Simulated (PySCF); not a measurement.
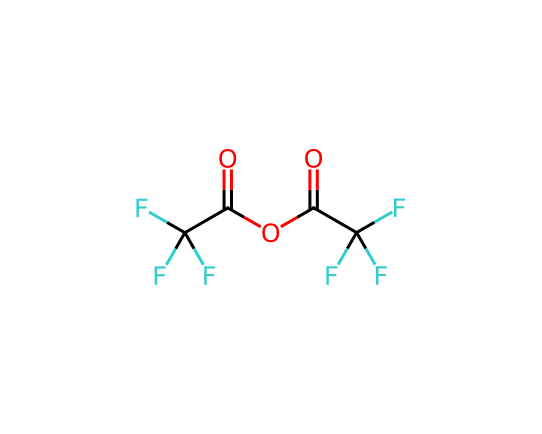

Structural formula above. Computed geometry: PBE0-D3(BJ)/def2-SVP optimisation. No frequency run is at hand to confirm it as a minimum.

What does the molecule look like in three dimensions?

Formula C₄F₆O₃. Its SMILES string is `O=C(OC(=O)C(F)(F)F)C(F)(F)F`. It has no ring. Among its groups: C–F bond. Coordination: 2 C trigonal planar; 1 O bent; 2 C tetrahedral.

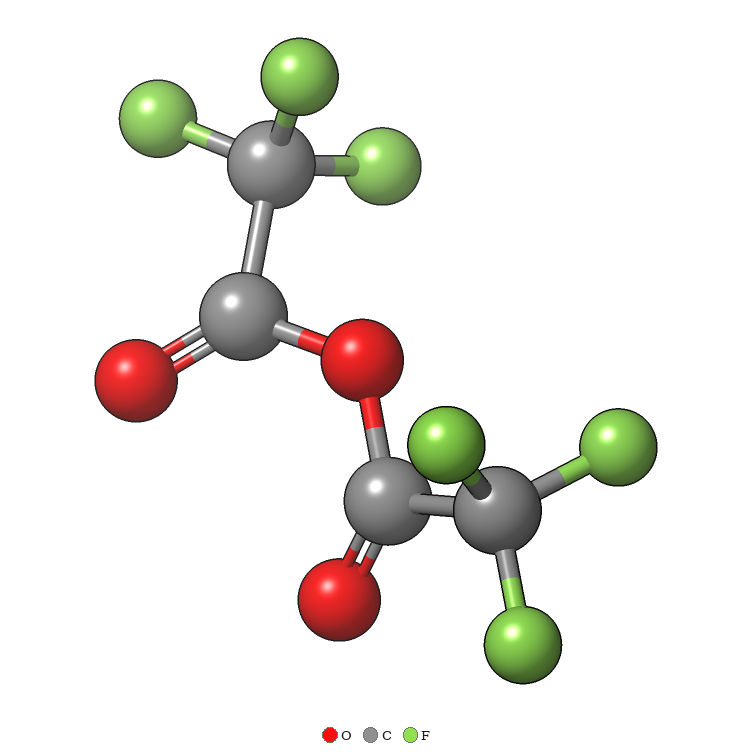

Run time: the PBE0-D3(BJ)/def2-SVP geometry optimisation behind this (13 atoms in its input) took 5.1 min on one thread of Intel Xeon Platinum 8375C, with a peak memory of 0.85 GiB. The host was shared with other jobs.
